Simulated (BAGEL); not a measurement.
# C2H7N (dimethylamine) at HF/STO-3G (density fitting with qzvpp-jkfit)

What is the vertical singlet–triplet gap of C2H7N (dimethylamine) at HF/STO-3G (density fitting with qzvpp-jkfit)? 

The results are computed with BAGEL 1.2.2.

### 1 The molecule

The species is C2H7N (10 atoms), meant as a singlet with charge 0. SMILES: `CNC`. The shape is that of a PBE0-D4/def2-TZVP optimisation.

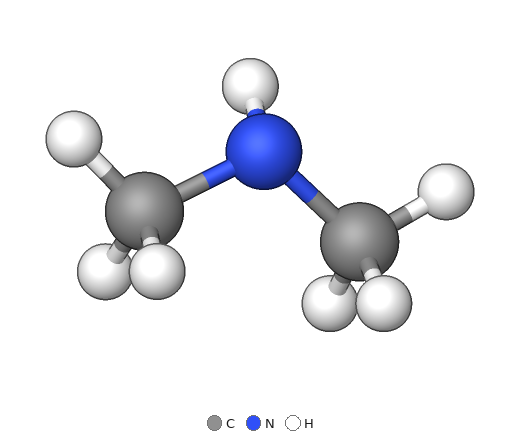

The structure, seen from a chosen angle (carbon grey, nitrogen blue, hydrogen white).

### 2 A single-point energy at HF/STO-3G (density fitting with qzvpp-jkfit)

The input, job.json:

```json
{ "bagel": [

{
  "title": "molecule",
  "basis": "sto-3g",
  "df_basis": "qzvpp-jkfit",
  "angstrom": true,
  "geometry": [
    { "atom": "C", "xyz": [   -0.856700,    0.407300,   -0.748800 ] },
    { "atom": "N", "xyz": [   -0.459900,   -0.174400,    0.512500 ] },
    { "atom": "C", "xyz": [    0.945800,   -0.503900,    0.558500 ] },
    { "atom": "H", "xyz": [   -1.910600,    0.690500,   -0.714000 ] },
    { "atom": "H", "xyz": [   -0.740700,   -0.334800,   -1.544500 ] },
    { "atom": "H", "xyz": [   -0.268400,    1.295100,   -1.038900 ] },
    { "atom": "H", "xyz": [   -0.689100,    0.456900,    1.268600 ] },
    { "atom": "H", "xyz": [    1.158300,   -1.294800,   -0.167100 ] },
    { "atom": "H", "xyz": [    1.207400,   -0.885700,    1.547500 ] },
    { "atom": "H", "xyz": [    1.613700,    0.343700,    0.326200 ] }
  ]
},
{ "title": "hf" },
{ "title": "print", "file": "orbitals.molden", "orbitals": true }

]}
```

Run with:

```console
$ BAGEL_NUM_THREADS=1 BAGEL job.json > job.out
```

What it wrote:

```text
* using 1 threads per process

  ===============================================================
  ===============================================================

  *** Geometry ***

  { "atom" : "C", "xyz" : [     -1.618928,      0.769685,     -1.415027 ] },
  { "atom" : "N", "xyz" : [     -0.869085,     -0.329568,      0.968485 ] },
  { "atom" : "C", "xyz" : [      1.787303,     -0.952233,      1.055412 ] },
  { "atom" : "H", "xyz" : [     -3.610511,      1.304856,     -1.349264 ] },
  { "atom" : "H", "xyz" : [     -1.399720,     -0.632680,     -2.918682 ] },
  { "atom" : "H", "xyz" : [     -0.507202,      2.447384,     -1.963236 ] },
  { "atom" : "H", "xyz" : [     -1.302210,      0.863416,      2.397307 ] },
  { "atom" : "H", "xyz" : [      2.188870,     -2.446817,     -0.315773 ] },
  { "atom" : "H", "xyz" : [      2.281655,     -1.673730,      2.924351 ] },
  { "atom" : "H", "xyz" : [      3.049451,      0.649499,      0.616429 ] },

  Number of auxiliary basis functions:      353

  Since a DF basis is specified, we compute 2- and 3-index integrals:
    o Being stored without compression. Storage requirement is 0.001 GB

  Number of basis functions:       22
  Number of electrons      :       26

    * METHOD: MOLECULE                             0.07

  *** RHF ***

  === Nuclear Repulsion ===
    84.5200591769

      * DIIS with orbital gradients will be used.

  === RHF iteration (sto-3g) ===
      0       -132.58235250          0.01224900           0.00
      1       -132.60755594          0.00297115           0.00
      2       -132.60926393          0.00078972           0.00
      3       -132.60943808          0.00009262           0.00
      4       -132.60944248          0.00001758           0.00
      5       -132.60944264          0.00000214           0.00
      6       -132.60944264          0.00000050           0.00
      7       -132.60944264          0.00000009           0.00
      8       -132.60944264          0.00000002           0.00
      9       -132.60944264          0.00000000           0.00
    * SCF iteration converged.

    * Permanent dipole moment:
           (   -0.220305,    -0.413730,     0.015381) a.u.

    * METHOD: HF                                   0.08

    * METHOD: PRINT                                0.00

  ===============================================================
```

Run time: 0.3 s. Hardware: 1 thread of Arm Neoverse V2, shared host.

### 3 The triplet, same level

The input, input.json:

```json
{ "bagel": [

{
  "title": "molecule",
  "basis": "sto-3g",
  "df_basis": "qzvpp-jkfit",
  "angstrom": true,
  "geometry": [
    { "atom": "C", "xyz": [   -0.856700,    0.407300,   -0.748800 ] },
    { "atom": "N", "xyz": [   -0.459900,   -0.174400,    0.512500 ] },
    { "atom": "C", "xyz": [    0.945800,   -0.503900,    0.558500 ] },
    { "atom": "H", "xyz": [   -1.910600,    0.690500,   -0.714000 ] },
    { "atom": "H", "xyz": [   -0.740700,   -0.334800,   -1.544500 ] },
    { "atom": "H", "xyz": [   -0.268400,    1.295100,   -1.038900 ] },
    { "atom": "H", "xyz": [   -0.689100,    0.456900,    1.268600 ] },
    { "atom": "H", "xyz": [    1.158300,   -1.294800,   -0.167100 ] },
    { "atom": "H", "xyz": [    1.207400,   -0.885700,    1.547500 ] },
    { "atom": "H", "xyz": [    1.613700,    0.343700,    0.326200 ] }
  ]
},
{ "title": "uhf", "nopen": 2 },
{ "title": "print", "file": "orbitals.molden", "orbitals": true }

]}
```

Run with:

```console
$ BAGEL_NUM_THREADS=1 BAGEL input.json > input.out
```

What it wrote:

```text
* using 1 threads per process

  ===============================================================
  ===============================================================

  *** Geometry ***

  { "atom" : "C", "xyz" : [     -1.618928,      0.769685,     -1.415027 ] },
  { "atom" : "N", "xyz" : [     -0.869085,     -0.329568,      0.968485 ] },
  { "atom" : "C", "xyz" : [      1.787303,     -0.952233,      1.055412 ] },
  { "atom" : "H", "xyz" : [     -3.610511,      1.304856,     -1.349264 ] },
  { "atom" : "H", "xyz" : [     -1.399720,     -0.632680,     -2.918682 ] },
  { "atom" : "H", "xyz" : [     -0.507202,      2.447384,     -1.963236 ] },
  { "atom" : "H", "xyz" : [     -1.302210,      0.863416,      2.397307 ] },
  { "atom" : "H", "xyz" : [      2.188870,     -2.446817,     -0.315773 ] },
  { "atom" : "H", "xyz" : [      2.281655,     -1.673730,      2.924351 ] },
  { "atom" : "H", "xyz" : [      3.049451,      0.649499,      0.616429 ] },

  Number of auxiliary basis functions:      353

  Since a DF basis is specified, we compute 2- and 3-index integrals:
    o Being stored without compression. Storage requirement is 0.001 GB

  Number of basis functions:       22
  Number of electrons      :       26

    * METHOD: MOLECULE                             0.07

  *** Open-shell HF ***

  === Nuclear Repulsion ===
    84.5200591769

      * DIIS with orbital gradients will be used.

  === UHF iteration (sto-3g) ===
      0       -132.08957197          0.02422480           0.01
      1       -132.14230830          0.00898310           0.01
      2       -132.15447610          0.00442838           0.01
      3       -132.15875244          0.00143754           0.01
      4       -132.15961890          0.00070698           0.01
      5       -132.15982193          0.00031963           0.01
      6       -132.15984635          0.00013343           0.01
      7       -132.15985473          0.00006344           0.01
      8       -132.15985731          0.00004164           0.01
      9       -132.15986035          0.00003579           0.01
     10       -132.15986202          0.00003259           0.01
     11       -132.15987630          0.00001870           0.01
     12       -132.15988174          0.00001143           0.01
     13       -132.15988203          0.00001134           0.01
     14       -132.15988259          0.00000248           0.01
     15       -132.15988261          0.00000135           0.01
     16       -132.15988261          0.00000073           0.01
     17       -132.15988261          0.00000024           0.01
     18       -132.15988261          0.00000013           0.01
     19       -132.15988261          0.00000007           0.01
     20       -132.15988261          0.00000006           0.01
     21       -132.15988261          0.00000004           0.01
     22       -132.15988261          0.00000003           0.01
     23       -132.15988261          0.00000003           0.01
     24       -132.15988261          0.00000002           0.01
     25       -132.15988261          0.00000001           0.01
     26       -132.15988261          0.00000000           0.01
    * SCF iteration converged.

    * S^2 (UHF) is 2.0063

    * Permanent dipole moment:
           (   -0.340461,     0.242231,     0.637994) a.u.

    * METHOD: UHF                                  0.27

    * METHOD: PRINT                                0.00

  ===============================================================
```

It took 0.5 s on 1 thread of Arm Neoverse V2, shared host.

### 4 Outcome

At HF/STO-3G (density fitting with qzvpp-jkfit):

| quantity | value |
| --- | --- |
| singlet: total energy | -132.60944 Eh |
| singlet: dipole moment | 1.19 D |
| singlet: HOMO energy | -8.15 eV |
| singlet: LUMO energy | 16.88 eV |
| singlet: HOMO–LUMO gap | 25.03 eV |
| triplet: total energy | -132.15988 Eh |
| triplet: dipole moment | 1.94 D |
| triplet: ⟨S²⟩ | 2.006 |
| vertical energy of the triplet above the singlet | 12.233 eV |

**Reading.** At this shape the triplet lies 12.23 eV (282 kcal/mol) above the singlet. In a minimal basis such a difference can be off by several eV, whatever the method.
